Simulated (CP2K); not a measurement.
# N2H (SMILES [N]=N): PM6

Aim: the energy change on altering one bond length of N2H at PM6, from 2 runs. 

The results are computed with CP2K 2026.2.

7 further runs of the same task are left out: 5 that didn't finish, 2 set aside as unsound or not needed.

## Step 1: The system as given

The species is N2H (3 atoms), meant as a doublet with charge 0. SMILES: `[N]=N`. The shape is that of a PBE0-D4/def2-TZVP optimisation.

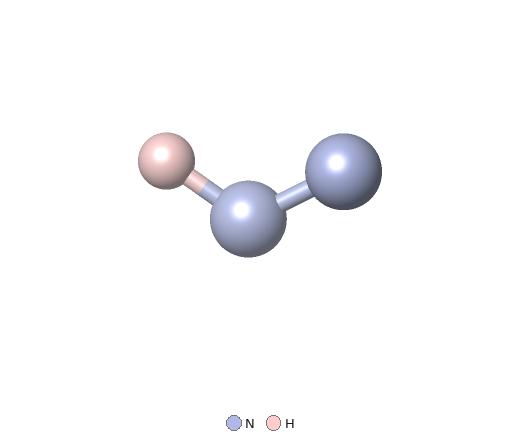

Viewed from a chosen angle; nitrogen light blue, hydrogen pink.

## Step 2: The energy at PM6

molecule.xyz reads:

```xyz
3

N      0.710530    -0.606720     0.326180
N     -0.268660    -0.217710    -0.170100
H     -0.441870     0.824430    -0.156080
```

gas.inp reads:

```
&GLOBAL
    PROJECT gas
    RUN_TYPE ENERGY
    PRINT_LEVEL MEDIUM
&END GLOBAL

&FORCE_EVAL
    METHOD Quickstep
    &DFT
        CHARGE 0
        MULTIPLICITY 2
        LSD T
        # Quickstep
        &QS
            METHOD PM6
            EPS_DEFAULT 1.0E-10
            &SE
                &COULOMB
                    CUTOFF [angstrom] 50
                    RC_RANGE [angstrom] 0
                &END COULOMB
                &EXCHANGE
                    CUTOFF [angstrom] 50
                    RC_RANGE [angstrom] 0
                &END EXCHANGE
            &END SE
        &END QS
        &POISSON
            PERIODIC NONE
            POISSON_SOLVER ANALYTIC
        &END POISSON
        # SCF settings
        &SCF
            SCF_GUESS ATOMIC
            EPS_SCF 1.0E-07
            MAX_SCF 150
            ADDED_MOS 2
            &DIAGONALIZATION
                ALGORITHM STANDARD
            &END DIAGONALIZATION
            &MIXING
                METHOD DIRECT_P_MIXING
                ALPHA 0.4
            &END MIXING
        &END SCF
        # extra output
        &PRINT
            &MOMENTS
                PERIODIC F
                REFERENCE COM
                MAX_MOMENT 1
            &END MOMENTS
            &MO ON
                ENERGIES T
                OCCUPATION_NUMBERS T
                NDIGITS 6
                &EACH
                    QS_SCF 0
                &END EACH
                ADD_LAST NUMERIC
            &END MO
            &HIRSHFELD OFF
            &END HIRSHFELD
        &END PRINT
    &END DFT
    &SUBSYS
        # vacuum box
        &CELL
            ABC [angstrom] 9.2 9.4 8.5
            PERIODIC NONE
        &END CELL
        &TOPOLOGY
            COORD_FILE_NAME molecule.xyz
            COORD_FILE_FORMAT XYZ
            &CENTER_COORDINATES
            &END CENTER_COORDINATES
        &END TOPOLOGY
    &END SUBSYS
&END FORCE_EVAL
```

Command:

```
OMP_NUM_THREADS=1 cp2k.psmp -i gas.inp > gas.out 2>&1
```

What it wrote:

```text
CP2K| version string:                                       CP2K version 2026.2
 CP2K| Input file name                                                   gas.inp

 GLOBAL| Basis set file name                                           BASIS_SET
 GLOBAL| Potential file name                                           POTENTIAL
 GLOBAL| Coordinate file name                                       molecule.xyz
 GLOBAL| Method name                                                        CP2K
 GLOBAL| Project name                                                        gas
 GLOBAL| Run type                                                         ENERGY
 GLOBAL| FFT library                                                       FFTW3
 GLOBAL| Diagonalization library                                       ScaLAPACK
 GLOBAL| Global print level                                               MEDIUM
 GLOBAL| Total number of message passing processes                             1
 GLOBAL| Number of threads for this process                                    1
 GLOBAL| CPU model name                                                  UNKNOWN

 CELL| Volume [angstrom^3]:                                           735.080000
 CELL| Vector a [angstrom]:       9.200     0.000     0.000   |a| =     9.200000
 CELL| Vector b [angstrom]:       0.000     9.400     0.000   |b| =     9.400000
 CELL| Vector c [angstrom]:       0.000     0.000     8.500   |c| =     8.500000
 CELL| Angle (b,c), alpha [degree]:                                    90.000000
 CELL| Angle (a,c), beta  [degree]:                                    90.000000
 CELL| Angle (a,b), gamma [degree]:                                    90.000000
 CELL| Numerically orthorhombic:                                             YES
 CELL| Periodicity                                                          NONE

 GENERATE|  Preliminary Number of Bonds generated:                             0
 GENERATE|  Achieved consistency in connectivity generation.

                                   2008 - 2015

 SEMIEMPIRICAL|                             Coulomb Integral cutoff/taper values
 SEMIEMPIRICAL| Cutoff [a.u.]                                             94.486
 SEMIEMPIRICAL| Taper  [a.u.]                                             94.486
 SEMIEMPIRICAL| Range  [a.u.]                                              0.000

 SEMIEMPIRICAL|                            Exchange Integral cutoff/taper values
 SEMIEMPIRICAL| Cutoff [a.u.]                                             94.486
 SEMIEMPIRICAL| Taper  [a.u.]                                             94.486
 SEMIEMPIRICAL| Range  [a.u.]                                              0.000

 ATOMIC KIND INFORMATION

  1. Atomic kind: N                                     Number of atoms:       2

     Orbital Basis Set                                           Nitrogen_STO-6G

       Number of orbital shell sets:                                           2
       Number of orbital shells:                                               2
       Number of primitive Cartesian functions:                               12
       Number of Cartesian basis functions:                                    4
       Number of spherical basis functions:                                    4
       Norm type:                                                              2

     AE Potential information for                                       Nitrogen
       Gaussian exponent of the core charge distribution:               3.555556
       Electronic configuration (s p d ...):                       2   3   0   0

  2. Atomic kind: H                                     Number of atoms:       1

     Orbital Basis Set                                           Hydrogen_STO-6G

       Number of orbital shell sets:                                           1
       Number of orbital shells:                                               1
       Number of primitive Cartesian functions:                                6
       Number of Cartesian basis functions:                                    1
       Number of spherical basis functions:                                    1
       Norm type:                                                              2

     AE Potential information for                                       Hydrogen
       Gaussian exponent of the core charge distribution:              12.500000
       Electronic configuration (s p d ...):                       1   0   0   0

 MOLECULE KIND INFORMATION

 All atoms are their own molecule, skipping detailed information

 TOTAL NUMBERS AND MAXIMUM NUMBERS

  Total number of            - Atomic kinds:                                   2
                             - Atoms:                                          3
                             - Shell sets:                                     5
                             - Shells:                                         5
                             - Primitive Cartesian functions:                 30
                             - Cartesian basis functions:                      9
                             - Spherical basis functions:                      9

  Maximum angular momentum of the orbital basis functions:                     1

 MODULE QUICKSTEP: ATOMIC COORDINATES IN ANGSTROM

   Atom Kind Element         X             Y             Z       Z(eff)     Mass
      1    1 N     7      5.176200      3.984425      4.498140   5.0000  14.0067
      2    1 N     7      4.197010      4.373435      4.001860   5.0000  14.0067
      3    2 H     1      4.023800      5.415575      4.015880   1.0000   1.0079

 SCF PARAMETERS         Density guess:                                    ATOMIC
                        --------------------------------------------------------
                        max_scf:                                             150
                        max_scf_history:                                       0
                        max_diis:                                              4
                        --------------------------------------------------------
                        eps_scf:                                        1.00E-07
                        eps_scf_history:                                0.00E+00
                        eps_diis:                                       1.00E-01
                        eps_eigval:                                     1.00E-05
                        --------------------------------------------------------
                        level_shift [a.u.]:                             0.000000
                        added MOs                                         2    2
                        --------------------------------------------------------
                        Mixing method:                           DIRECT_P_MIXING
                        --------------------------------------------------------
                        No outer SCF

 PW_GRID| Information for grid number                                          1
 PW_GRID| Cutoff [a.u.]                                                      1.0
 PW_GRID| spherical cutoff:                                                   NO
 PW_GRID|   Bounds   1             -4       3                Points:           8
 PW_GRID|   Bounds   2             -4       3                Points:           8
 PW_GRID|   Bounds   3             -4       3                Points:           8
 PW_GRID| Volume element (a.u.^3)   9.689         Volume (a.u.^3)      4960.5658
 PW_GRID| Grid span                                                    FULLSPACE

 POISSON| Solver                                                        ANALYTIC
 POISSON| Periodicity                                                       NONE

 Extrapolation method: initial_guess

 Spin 1

 Number of electrons:                                                          6
 Number of occupied orbitals:                                                  6
 Number of molecular orbitals:                                                 8

 Spin 2

 Number of electrons:                                                          5
 Number of occupied orbitals:                                                  5
 Number of molecular orbitals:                                                 7

 Number of orbital functions:                                                  9
 Number of independent orbital functions:                                      9

 SCF WAVEFUNCTION OPTIMIZATION

  Step     Update method      Time    Convergence         Total energy    Change
  ------------------------------------------------------------------------------
     1 P_Mix/Diag. 0.40E+00    0.0     0.44467391       -10.9020922823 -1.09E+01
     2 P_Mix/Diag. 0.40E+00    0.0     0.26647964       -11.8116455488 -9.10E-01
     3 P_Mix/Diag. 0.40E+00    0.0     0.15971019       -12.4676651693 -6.56E-01
     4 P_Mix/Diag. 0.40E+00    0.0     0.09562090       -12.9020784916 -4.34E-01
     5 DIIS/Diag.  0.45E-02    0.0     0.05994139       -13.1778696680 -2.76E-01
     6 DIIS/Diag.  0.26E-02    0.0     0.00961519       -13.6149530248 -4.37E-01
     7 DIIS/Diag.  0.20E-02    0.0     0.00740116       -13.6149085562  4.45E-05
     8 DIIS/Diag.  0.40E-02    0.0     0.00745164       -13.6145035121  4.05E-04
     9 DIIS/Diag.  0.83E-02    0.0     0.01627469       -13.6139810319  5.22E-04
    10 DIIS/Diag.  0.66E-03    0.0     0.00302701       -13.6150566813 -1.08E-03
    11 DIIS/Diag.  0.21E-03    0.0     0.00139934       -13.6150693550 -1.27E-05
    12 DIIS/Diag.  0.74E-04    0.0     0.00031073       -13.6150711466 -1.79E-06
    13 DIIS/Diag.  0.41E-04    0.0     0.00034015       -13.6150713484 -2.02E-07
    14 DIIS/Diag.  0.14E-04    0.0     0.00009577       -13.6150714374 -8.90E-08
    15 DIIS/Diag.  0.56E-05    0.0     0.00005530       -13.6150714443 -6.81E-09
    16 DIIS/Diag.  0.27E-05    0.0     0.00000971       -13.6150714458 -1.50E-09
    17 DIIS/Diag.  0.11E-05    0.0     0.00000510       -13.6150714459 -1.74E-10
    18 DIIS/Diag.  0.50E-06    0.0     0.00000180       -13.6150714460 -4.19E-11
    19 DIIS/Diag.  0.31E-06    0.0     0.00000182       -13.6150714460 -7.76E-12
    20 DIIS/Diag.  0.16E-06    0.0     0.00000066       -13.6150714460 -4.31E-12
    21 DIIS/Diag.  0.21E-06    0.0     0.00000127       -13.6150714460  5.08E-13
    22 DIIS/Diag.  0.90E-07    0.0     0.00000082       -13.6150714460 -1.25E-12
    23 DIIS/Diag.  0.15E-06    0.0     0.00000035       -13.6150714460  6.29E-13
    24 DIIS/Diag.  0.12E-06    0.0     0.00000006       -13.6150714460 -3.85E-13

  *** SCF run converged in    24 steps ***

  Core-core repulsion energy [eV]:                            319.81917932278617
  Core Hamiltonian energy [eV]:                              -588.91744236693955
  Two-electron integral energy [eV]:                         -202.77334461371549
  Electronic energy [eV]:                                    -690.30411467379724

  Total energy [eV]:                                         -370.48493535101107

  Atomic reference energy [eV]:                               373.20949016170073
  Heat of formation [kcal/mol]:                                62.82973151052707

 MO| ALPHA EIGENVALUES AND OCCUPATION NUMBERS
 MO|
 MO|  Index      Eigenvalue [a.u.]        Eigenvalue [eV]             Occupation
 MO|      1              -1.341640             -36.507885               1.000000
 MO|      2              -0.847247             -23.054773               1.000000
 MO|      3              -0.642758             -17.490335               1.000000
 MO|      4              -0.575363             -15.656437               1.000000
 MO|      5              -0.510882             -13.901811               1.000000
 MO|      6              -0.365341              -9.941431               1.000000
 MO|      7              -0.002091              -0.056888               0.000000
 MO|      8               0.102396               2.786337               0.000000
 MO| Sum:                                                               6.000000
 MO| E(Fermi):           -0.365341 a.u.         -9.941431 eV
 MO| Band gap:            0.363250 a.u.          9.884543 eV

 MO| BETA EIGENVALUES AND OCCUPATION NUMBERS
 MO|
 MO|  Index      Eigenvalue [a.u.]        Eigenvalue [eV]             Occupation
 MO|      1              -1.317660             -35.855354               1.000000
 MO|      2              -0.814811             -22.172136               1.000000
 MO|      3              -0.571585             -15.553606               1.000000
 MO|      4              -0.559406             -15.222203               1.000000
 MO|      5              -0.467817             -12.729951               1.000000
 MO|      6               0.002364               0.064329               0.000000
 MO|      7               0.018664               0.507872               0.000000
 MO| Sum:                                                               5.000000
 MO| E(Fermi):           -0.467817 a.u.        -12.729951 eV
 MO| Band gap:            0.470181 a.u.         12.794280 eV

 POPULATION ANALYSIS

 # Atom  Element  Kind  Atomic population (alpha,beta)   Net charge  Spin moment
      1     N        1           2.954575     2.190901    -0.145476     0.763674
      2     N        1           2.593277     2.494707    -0.087984     0.098570
      3     H        2           0.452148     0.314392     0.233460     0.137756
 # Total charge and spin         6.000000     5.000000     0.000000

 SE_DIPOLE| Dipole type                                             non-periodic
 SE_DIPOLE| Moment [a.u.]           0.40573502      -0.90830910       0.12749072
 SE_DIPOLE| Moment [Debye]          1.03127546      -2.30869123       0.32404906
 SE_DIPOLE| Derivative [a.u.]       0.00000000       0.00000000       0.00000000

 ENERGY| Total FORCE_EVAL ( QS ) energy [hartree]            -13.615071445980380

 MEMORY| Estimated peak process memory [MiB]                                 138

 -------------------------------------------------------------------------------
 ----                             MULTIGRID INFO                            ----
 -------------------------------------------------------------------------------
 total grid count     :           342              cutoff [a.u.]            1.00

 -------------------------------------------------------------------------------
 -                                                                             -
 -                                T I M I N G                                  -
 -                                                                             -
 -------------------------------------------------------------------------------
 SUBROUTINE                       CALLS  ASD         SELF TIME        TOTAL TIME
                                MAXIMUM       AVERAGE  MAXIMUM  AVERAGE  MAXIMUM
 CP2K                                 1  1.0    0.002    0.002    0.043    0.043
 qs_energies                          1  2.0    0.000    0.000    0.037    0.037
 scf_env_do_scf                       1  3.0    0.000    0.000    0.036    0.036
 scf_env_do_scf_inner_loop           24  4.0    0.001    0.001    0.036    0.036
 qs_scf_new_mos                      24  5.0    0.000    0.000    0.027    0.027
 calculate_dm_sparse                 48  6.0    0.000    0.000    0.018    0.018
 cp_dbcsr_plus_fm_fm_t               48  7.0    0.000    0.000    0.018    0.018
 dbcsr_multiply_generic              48  8.0    0.001    0.001    0.014    0.014
 make_m2s                            96  9.0    0.001    0.001    0.008    0.008
 qs_ks_update_qs_env                 24  5.0    0.000    0.000    0.007    0.007
 rebuild_ks_matrix                   24  6.0    0.000    0.000    0.007    0.007
 build_se_fock_matrix                24  7.0    0.000    0.000    0.007    0.007
 build_fock_matrix_coulomb           24  8.0    0.000    0.000    0.006    0.006
 dbcsr_finalize                     835 10.3    0.001    0.001    0.005    0.005
 copy_fm_to_dbcsr                    96  8.0    0.000    0.000    0.004    0.004
 -------------------------------------------------------------------------------

 -------------------------------------------------------------------------------
```

Wall time 0.24 s (1 thread of Arm Neoverse V2, shared host).

(Part 1 of 2 ends here.)
